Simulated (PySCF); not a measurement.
# Frequency calculation, with input and output: PH$_{3}$

The run: frequency calculation of PH$_{3}$. Method and program: RKS PBE0-D4/def2-TZVP, density fitting (PySCF 2.14.0).

The geometry comes from this level: PBE0-D4/def2-TZVP.

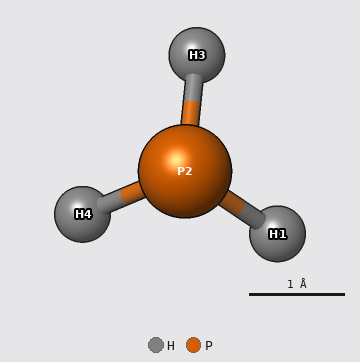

*The structure (ball-and-stick view, seen at a tilt; atoms are numbered from 1 in the order of the input).*

## Summary

```csv
quantity,value
outcome,converged
total energy,−9333.9666 eV
hardware,"4 threads of Arm Neoverse V2, 23 GiB of memory available, shared host"
wall time,7.1 s (CPU time 23 s)
peak memory,0.77 GiB
```

## The input
```python
import json, numpy as np
from pyscf import gto, scf, dft, mp, cc
EV, BOHR = 27.211386245988, 0.529177210903
mol = gto.M(atom="""
H 0.944153 -2.003912 1.104932
P 1.464954 -0.683588 1.142511
H 2.576191 -1.060962 1.941305
H 2.182374 -0.848317 -0.071668
""", basis="def2-tzvp", charge=0, spin=0, max_memory=8670, verbose=0)
def mean_field(mol, dm=None):
    mf = dft.RKS(mol, xc="pbe0").density_fit()
    mf.conv_tol = 1e-9; mf.grids.level = 4
    mf.kernel(dm0=dm)
    if not mf.converged: mf = mf.newton().run(mf.mo_coeff, mf.mo_occ)
    assert mf.converged
    return mf
def d4(mol):
    from pyscf.dispersion.dftd4 import DFTD4Dispersion
    real = gto.M(atom=[(mol.atom_pure_symbol(i), mol.atom_coord(i)) for i in range(4)], unit='B', charge=mol.charge, spin=None, basis='def2-svp', verbose=0)
    r = DFTD4Dispersion(real, xc="pbe0", atm=True).get_dispersion(grad=True); return r["energy"], r["gradient"]
def energy_and_gradient(mol, dm=None):
    mf = mean_field(mol, dm); e, g = d4(mol)
    return mf, (mf.e_tot + e) * EV, (mf.nuc_grad_method().kernel()[:4] + g) * EV / BOHR
out = {}
from pyscf.hessian import thermo
mf = mean_field(mol); n = mol.natm; h = mf.Hessian().kernel(); x0 = mol.atom_coords()
for i in range(n):
    for a in range(3):
        g = []
        for s in (1, -1):
            x = x0.copy(); x[i, a] += s * 0.005; g.append(d4(mol.set_geom_(x, unit='B', inplace=False))[1])
        h[i, :, a, :] += (g[0] - g[1]) / 0.01
for i in range(n): h[i, i] -= h[i].sum(0)  # translational sum rule: the analytic Hessian lacks the grid's response
w = thermo.harmonic_analysis(mol, h, imaginary_freq=False)['freq_wavenumber']; r = w[w > 0] * 1.239842e-4; T = [298.15, 498.15, 698.15, 898.15]
print("Vibrations: " + " ".join(f"{a:.2f}" for a in w) + f" cm⁻¹, zero-point energy {r.sum() / 2:.6f} eV")
A = [r.sum() / 2 + 8.617333e-5 * t * np.log(1 - np.exp(-r / 8.617333e-5 / t)).sum() for t in T]
out.update(energy=(mf.e_tot + d4(mol)[0]) * EV, converged=True, hessian=(h.transpose(0, 2, 1, 3).reshape(3 * n, -1) * EV / BOHR**2).round(5).tolist(), temperatures=T, free_energy=A)
out['s2'] = mf.spin_square()[0]; out['nelec'] = mol.nelec
print(f"Total energy {out['energy']:.6f} eV, <S^2> {out['s2']:.4f}")
json.dump(out, open("out.json", "w"), default=float)
```

Command:
```bash
OMP_NUM_THREADS=4 python run.py
```

## The program's output
```
Vibrations: 1003.45 1134.03 1134.10 2410.61 2422.46 2423.39 cm⁻¹, zero-point energy 0.652656 eV
Total energy -9333.966646 eV, <S^2> 0.0000
```

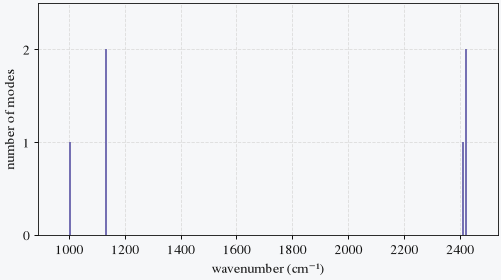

*Harmonic vibrational wavenumbers from the force constants; neighbouring modes closer than 6 cm⁻¹ are counted in one stick.*

6 modes from 1003 to 2423 cm⁻¹, none imaginary.
